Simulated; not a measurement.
```sh
dft run in.yaml --threads 2 --pin off --events-out ev --progress --plain --max-ram 4352MiB
```

```yaml
crystal:
  periodic: [false, false, false]
  atoms:
    - {symbol: C, position_ang: [-0.647812, -0.579515, -0.496922]}
    - {symbol: Sn, position_ang: [0.708514, 0.651675, 0.522116]}
    - {symbol: H, position_ang: [-0.835050, -1.449393, 0.141198]}
    - {symbol: H, position_ang: [-1.582551, -0.042432, -0.654699]}
    - {symbol: H, position_ang: [-0.208436, -0.910527, -1.437223]}
    - {symbol: H, position_ang: [0.184086, 1.845335, 1.601636]}
    - {symbol: H, position_ang: [2.381250, 0.484858, 0.323892]}
basis:
  gaussian: {orbitals: def2-TZVPP}
total_charge: 1
correlation: {method: ccsd_t}
```

Work out the structure from the coordinates.

The species is CH₅Sn⁺. The point group is Cs. Coordination: 1 C tetrahedral; 1 Sn trigonal planar.

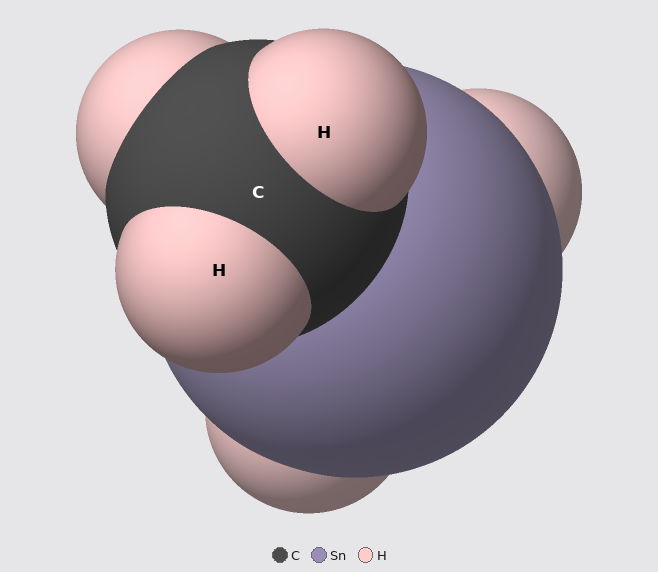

The CCSD(T)/def2-TZVPP run behind this (7 atoms in its input) took 21 s of wall time on 2 threads of Arm Neoverse V2. The host was shared, so the time is rough. The program was a development build.
